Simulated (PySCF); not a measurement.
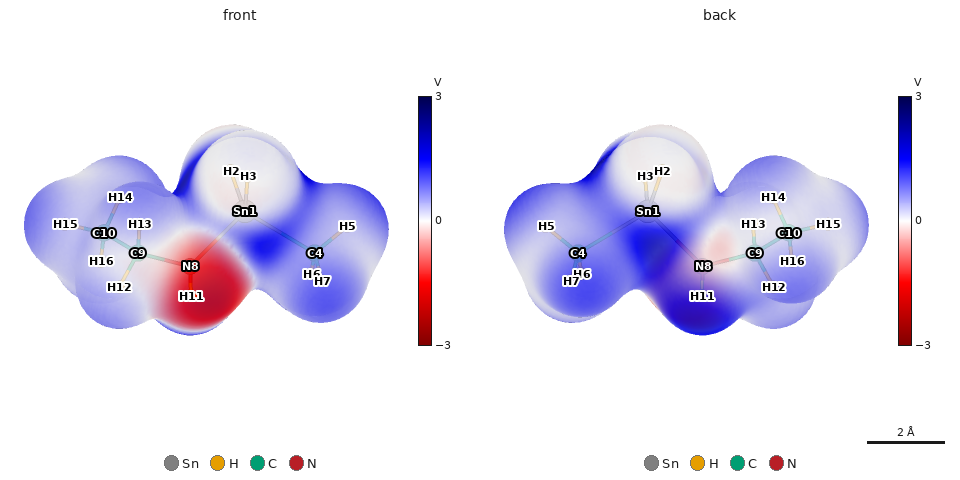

The picture shows: C₃H₁₁NSn (SMILES [H][Sn]([H])([CH3])[NH]CC). The molecular electrostatic potential painted on the density surface at 0.004 e/bohr³, seen from the front and from behind; red is negative and blue positive.

Geometry: PBE0-D3(BJ)/def2-SVP; core potentials replace the inner electrons of Sn.

The calculation used wB97X-D/def2-SVPD, SCF density, gas phase, scalar-relativistic core potentials on the heavy atoms in PySCF 2.14.0.

```xyz
16

Sn    0.6940    1.1770    0.2925
H     0.4682    1.1177    2.0061
H     2.3644    0.9789   -0.0571
C    -0.1201    2.9930   -0.5070
H     0.4256    3.8608   -0.1108
H    -1.1797    3.0882   -0.2309
H    -0.0335    2.9829   -1.6023
N    -0.2410   -0.3340   -0.7220
C     0.0929   -1.7233   -0.4979
C    -0.4392   -2.3384    0.7916
H    -1.2460   -0.1989   -0.8048
H    -0.2670   -2.3238   -1.3557
H     1.1928   -1.8245   -0.5209
H    -0.0494   -1.8094    1.6766
H    -0.1570   -3.4002    0.8797
H    -1.5394   -2.2799    0.8294
```

Question: Which sites attract a positive test charge, and which a negative one?

Answer: A positive charge is drawn to the negative regions and a negative charge to the positive ones. The most negative region (about −1.8 V) lies over N8, the most positive (about +2.2 V) over Sn1. N8 is a likely acceptor of a hydrogen bond.

Question: What dipole moment does the calculation give?

Answer: Its dipole moment is 0.82 D.

Timing: the TDDFT wB97X-D/def2-SVPD run behind this (16 atoms in its input) took 2.9 min of wall time on one thread of AMD EPYC, with a peak memory of 1.1 GiB. The host was shared with other jobs.
